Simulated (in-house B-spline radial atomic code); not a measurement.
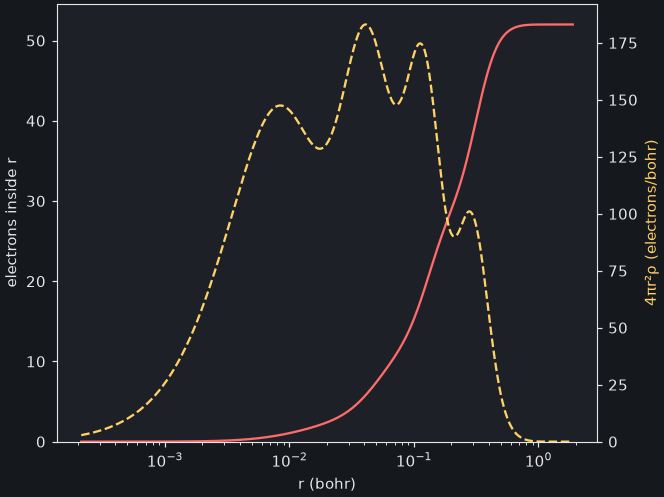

The Pu⁴²⁺ ion; electrons: [Kr] 4d10 4f5 5s1 (4f5/2: 4, 4f7/2: 1). The calculation used an in-house B-spline radial code at this level: Dirac-Hartree-Fock, average of configuration, Fermi nucleus, basis-set limit.

The plot shows the number of electrons inside radius r (solid) and the radial density 4πr²ρ (dashed).

**What does the plot show?**

The count levels off at 52 electrons. Half of them lie within 0.170 bohr, 90 % within 0.405 bohr and 99 % within 0.618 bohr. The radial density has minima at 0.018, 0.072 and 0.21 bohr, where the count stands at 2.1, 10.9 and 30.0; these part the shells that the density resolves.

Run time: the run behind this took 0.68 s of wall time on one thread (processor not recorded).
